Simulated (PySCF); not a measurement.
C5H13PSi: NMR shielding calculation

- system: C5H13PSi, SMILES C=PC[Si](C)(C)C
- method: GIAO X3LYP/def2-SVPD NMR shielding, non-relativistic, gas phase (PySCF 2.14.0)

The geometry comes from this level: GFN2-xTB. Figures and captions count atoms from 1; the log counts them from 0 in places.

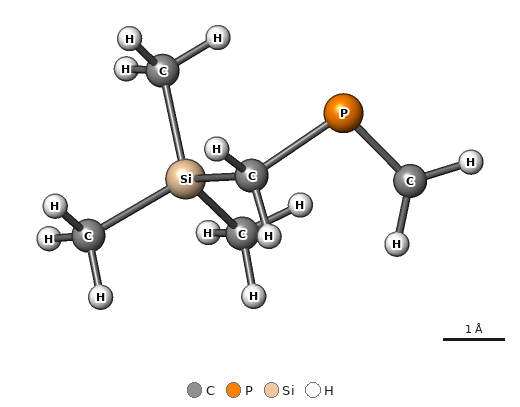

**Figure 1.** The structure (ball-and-stick view, seen at a tilt).

**Input file**
```
{"job": {"kind": "nmr", "xc": "X3LYP", "basis": "def2-SVPD", "pop": false}, "charge": 0, "multiplicity": 1}
C      3.106523     0.099342     0.560775
P      2.404626    -0.171846    -0.922746
C      0.903304     0.911065    -0.845167
Si    -0.630173    -0.012520    -0.141720
C     -2.139345     1.145693    -0.279406
C     -0.319550    -0.466564     1.683766
C     -0.897958    -1.593232    -1.171656
H      4.021638    -0.407222     0.816423
H      2.709127     0.773988     1.301127
H      1.127246     1.794286    -0.248626
H      0.683438     1.241119    -1.861349
H     -3.032048     0.660287     0.100681
H     -2.332841     1.426750    -1.309760
H     -1.996221     2.059079     0.289397
H      0.587547    -1.054823     1.788213
H     -1.140291    -1.051849     2.086578
H     -0.212726     0.417702     2.305267
H     -0.018777    -2.230841    -1.134616
H     -1.741578    -2.170065    -0.805005
H     -1.087090    -1.359669    -2.215213
```

The first line tells a small driver script what to run in PySCF; the rest is the geometry in Å.

Command:
```bash
OMP_NUM_THREADS=1 python <driver script> task.json out
```

**The program's output**
```
coarse grid: 16744 points
cycle   1  E = -828.4964685205  dE =  2.568e-01  |g| = 6.640e-01  |ddm| = 6.672e+00
cycle   2  E = -828.4113433530  dE =  8.513e-02  |g| = 8.427e-01  |ddm| = 2.107e+00
cycle   3  E = -828.6037209591  dE = -1.924e-01  |g| = 1.777e-01  |ddm| = 1.335e+00
cycle   4  E = -828.6136259524  dE = -9.905e-03  |g| = 3.497e-02  |ddm| = 2.863e-01
cycle   5  E = -828.6139120872  dE = -2.861e-04  |g| = 1.544e-02  |ddm| = 7.475e-02
cycle   6  E = -828.6139851465  dE = -7.306e-05  |g| = 3.178e-03  |ddm| = 3.093e-02
cycle   7  E = -828.6139879386  dE = -2.792e-06  |g| = 7.382e-04  |ddm| = 5.363e-03
final grid: 149728 points
cycle   8  E = -828.7257325758  dE = -5.402e-05  |g| = 6.453e-03  |ddm| = 1.336e-01
cycle   9  E = -828.7257274971  dE =  5.079e-06  |g| = 7.782e-03  |ddm| = 2.236e-02
cycle  10  E = -828.7257437257  dE = -1.623e-05  |g| = 5.653e-04  |ddm| = 1.073e-02
cycle  11  E = -828.7257437990  dE = -7.336e-08  |g| = 3.632e-04  |ddm| = 1.303e-03
cycle  12  E = -828.7257438364  dE = -3.739e-08  |g| = 9.651e-05  |ddm| = 5.960e-04
cycle  13  E = -828.7257438391  dE = -2.612e-09  |g| = 2.718e-05  |ddm| = 2.207e-04
cycle  14  E = -828.7257438393  dE = -2.133e-10  |g| = 6.669e-06  |ddm| = 4.886e-05
```

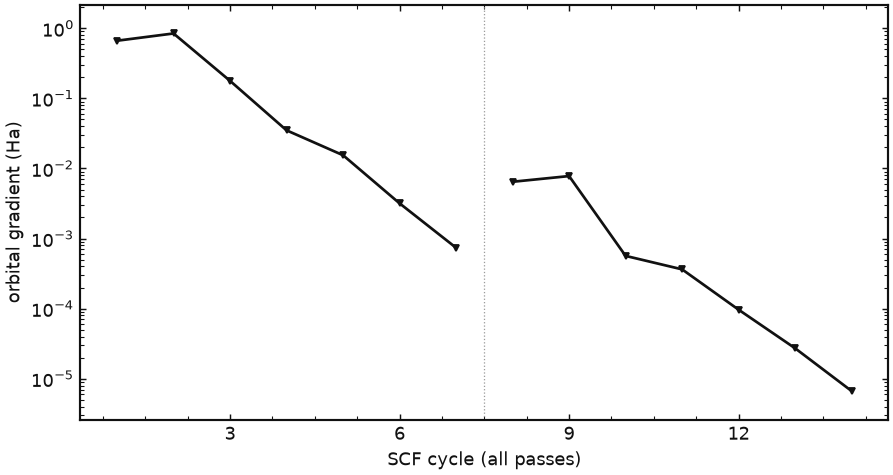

**Figure 2.** Convergence of the self-consistent field: orbital gradient against the SCF cycle. The dotted line marks the change from a coarse to the final integration grid. The first 7 cycles use a coarse grid, the final grid takes over at cycle 8, and the field converges after 14 cycles in all.

```
converged SCF energy = -828.7257438393

GIAO shielding tensors (ppm)
atom      isotropic    diamagn.    paramagn.     s11        s22        s33       span
  0 C       24.215     201.989    -177.774   -161.530     67.310    166.864    328.394
  1 P       62.040     955.343    -893.303   -348.423     46.155    488.387    836.810
  2 C      157.376     241.621     -84.245    133.322    155.054    183.752     50.429
  3 Si     386.911     863.030    -476.119    376.688    385.827    398.218     21.531
  4 C      189.460     223.752     -34.292    186.038    187.723    194.617      8.579
  5 C      193.087     224.879     -31.792    188.900    191.813    198.548      9.648
  6 C      191.949     221.751     -29.802    189.349    191.550    194.948      5.599
  7 H       24.021      35.114     -11.093     17.269     26.001     28.794     11.525
  8 H       23.954      28.879      -4.924     14.527     26.083     31.253     16.726
  9 H       30.009      33.246      -3.236     26.129     29.290     34.609      8.480
 10 H       30.282      34.066      -3.783     27.031     29.465     34.351      7.320
 11 H       31.915      25.673       6.242     28.080     29.220     38.446     10.366
 12 H       31.911      27.016       4.895     28.023     29.526     38.183     10.160
 13 H       31.925      28.094       3.831     28.070     29.536     38.170     10.100
 14 H       31.470      30.637       0.833     26.811     30.403     37.197     10.386
 15 H       32.120      28.178       3.941     28.090     29.455     38.813     10.723
 16 H       32.150      29.534       2.616     28.749     29.024     38.676      9.927
 17 H       31.652      29.298       2.354     27.015     30.546     37.396     10.381
 18 H       32.074      26.863       5.211     28.100     29.331     38.792     10.693
 19 H       31.964      27.233       4.731     28.360     29.085     38.447     10.087
```

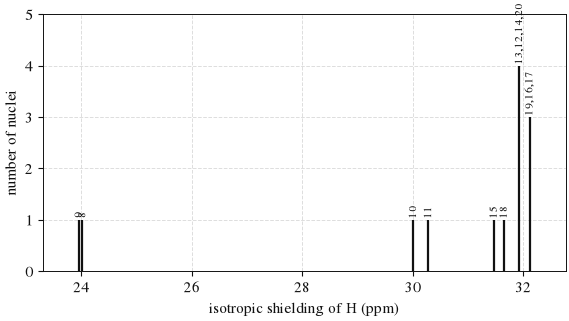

**Figure 3.** Isotropic shieldings of the hydrogen nuclei in this fixed geometry, labelled by atom number; shielding grows to the right, so chemical shift grows to the left. The least shielded is H9 (24.0 ppm), the most shielded H17 (32.1 ppm).

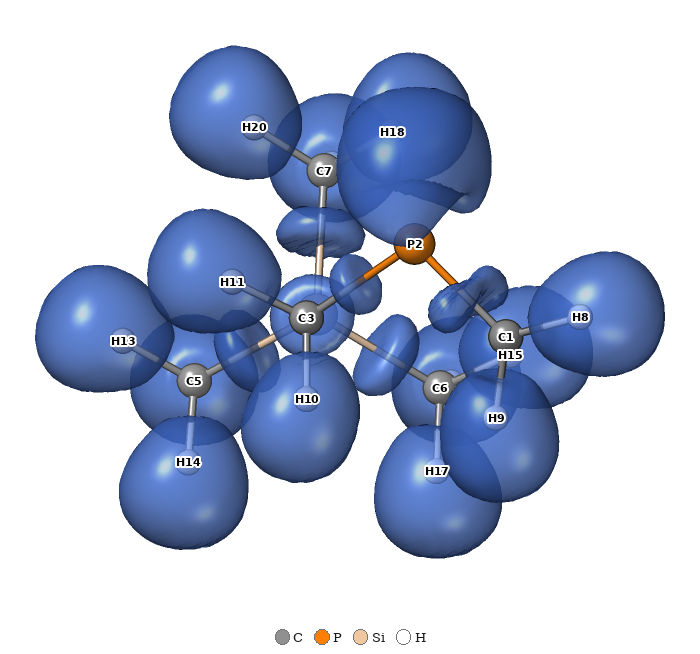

**Figure 4.** Isosurface of the electron localisation function at 0.85 (blue), seen at an oblique angle. Only the valence region is drawn (cores and ρ < 0.01 e/Å³ removed). C–Si (1.91 Å): the ELF peaks at about 0.95 between the atoms, which marks a covalent bond.

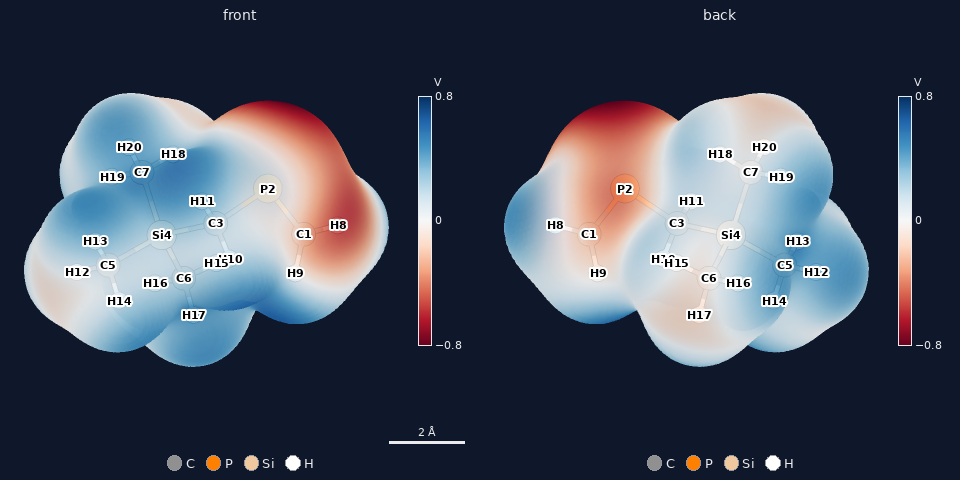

**Figure 5.** The molecular electrostatic potential painted on the density surface at 0.001 e/bohr³, seen face on and from behind; red is negative and blue positive. Its dipole moment is 1.41 D.

**Key numbers**

- outcome: converged
- total energy: −828.725744 hartree
- HOMO: −6.86 eV
- LUMO: −1.49 eV
- dipole moment: 1.41 D
- isotropic shielding, C: 24.2 to 193.1 ppm
- isotropic shielding, P: 62.0 ppm
- isotropic shielding, Si: 386.9 ppm
- isotropic shielding, H: 24.0 to 32.1 ppm
- hardware: 1 CPU thread, shared host
- wall time: 60 s
- peak memory: 0.95 GiB

**Notes**

Settings chosen away from the usual ones: X3LYP/def2-SVPD.

Hardware: one thread of Intel Xeon Platinum 8488C. The machine was shared with other jobs.
